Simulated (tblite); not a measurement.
Frequency calculation, with input and output: GaHBr3 (charge −1)

- system: GaHBr3, charge −1, SMILES [Br][GaH-]([Br])[Br]
- method: GFN2-xTB harmonic vibrations, gas phase (tblite 0.8.0)

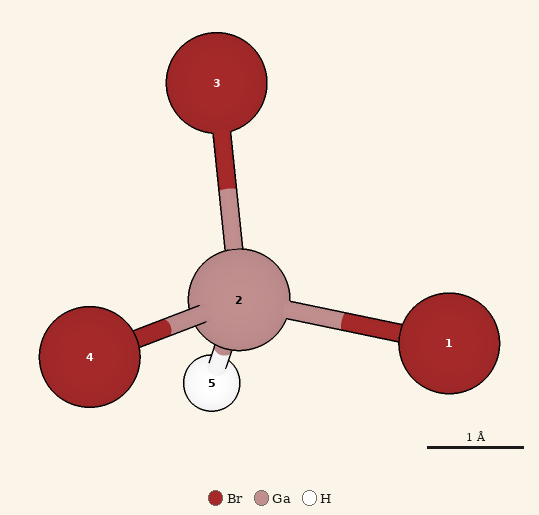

Figure 1. The structure (ball-and-stick view, seen at a tilt; atoms are numbered from 1 in the order of the input). Sticks mark near contacts.

**The input**
```
{"job": {"kind": "ir", "xc": "GFN2-xTB", "basis": "xTB"}, "charge": -1, "multiplicity": 1}
Br     0.213070    -2.240574    -0.336258
Ga     0.025942    -0.031265     0.425336
Br    -2.013166     0.911336    -0.245015
Br     1.826865     1.271494    -0.320082
H      0.061744    -0.057382     1.992706
```

The first line tells a small driver script what to run in tblite; the rest is the geometry in Å.

Launch command:
```bash
OMP_NUM_THREADS=1 python <driver script> task.json out
```

**Log**
```
mode    cm-1     km/mol
  1      73.9      6.21
  2      74.3      6.24
  3     102.4     18.62
  4     213.7     15.36
  5     266.7     46.98
  6     267.0     47.23
  7     568.9    447.43
  8     571.4    450.42
  9    1549.7    290.31
ZPE 22.059  H(298)-E 42.806  G(298)-E -67.509 kJ/mol  S 370.00 J/(mol K)
```

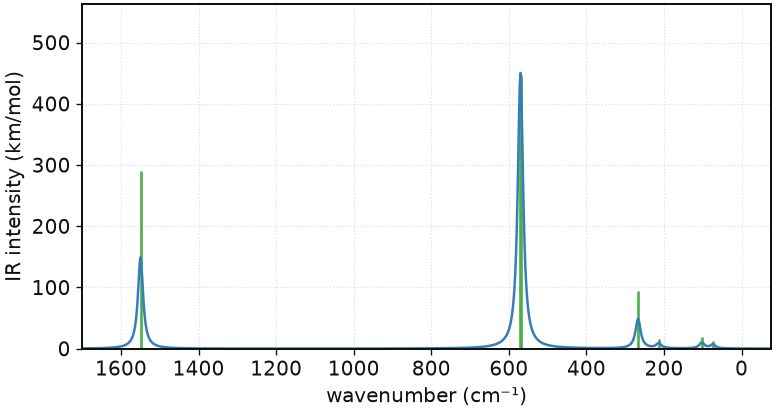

Figure 2. Harmonic infrared spectrum, unscaled: sticks (degenerate modes added up, dark ones marked on the axis) with a Lorentzian envelope of 16 cm⁻¹ full width, scaled to the tallest stick. 9 modes from 74 to 1550 cm⁻¹, none imaginary. The strongest line is at 571 cm⁻¹ (450 km/mol). All modes, in cm⁻¹ (km/mol): 74 (6.2), 74 (6.2), 102 (18.6), 214 (15.4), 267 (47), 267 (47), 569 (447), 571 (450), 1550 (290).

**Results in brief**

```json
{"quantity": "outcome", "value": "converged"}
{"quantity": "total energy", "value": "−393.3673 eV"}
{"quantity": "zero-point energy", "value": "5.2720 kcal/mol"}
{"quantity": "hardware", "value": "1 CPU thread, shared host"}
{"quantity": "peak memory", "value": "0.29 GiB"}
```

The GFN2-xTB harmonic vibrations run behind this (5 atoms in its input) took 0.18 s on one thread of Arm Neoverse V1. The machine was shared with other jobs, which can slow a run.
